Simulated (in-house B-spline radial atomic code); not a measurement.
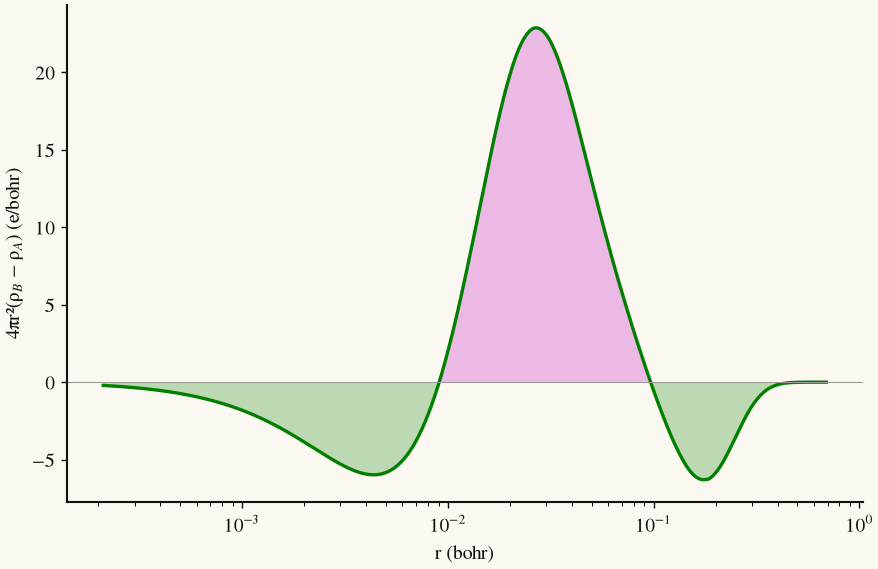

The Am⁸⁹⁺ ion was computed in two configurations: [He] 2s1 2p3 (open shells shared over both j by 2j + 1); [He] 2s2 2p1 4f1 (open shells shared over both j by 2j + 1). Level of theory: Dirac-Hartree-Fock, average of configuration, Fermi nucleus, basis-set limit. Computed with an in-house B-spline radial code.

The plot shows the radial density of run B less that of run A; on the logarithmic r axis, areas aren't charges.

### Assign A and B and describe the change of the density.

A is [He] 2s2 2p1 4f1 (open shells shared over both j by 2j + 1); B is [He] 2s1 2p3 (open shells shared over both j by 2j + 1). B holds 0.95 electrons more than A where the difference is positive (most at r = 0.027 bohr) and 0.95 electrons fewer where it is negative (most at r = 0.18 bohr), with no net change. The energy of B less that of A is −20.01 keV.

Of two timed runs behind this, the shorter needed 0.12 s of wall time and the longer 0.23 s, on one thread (processor not recorded).
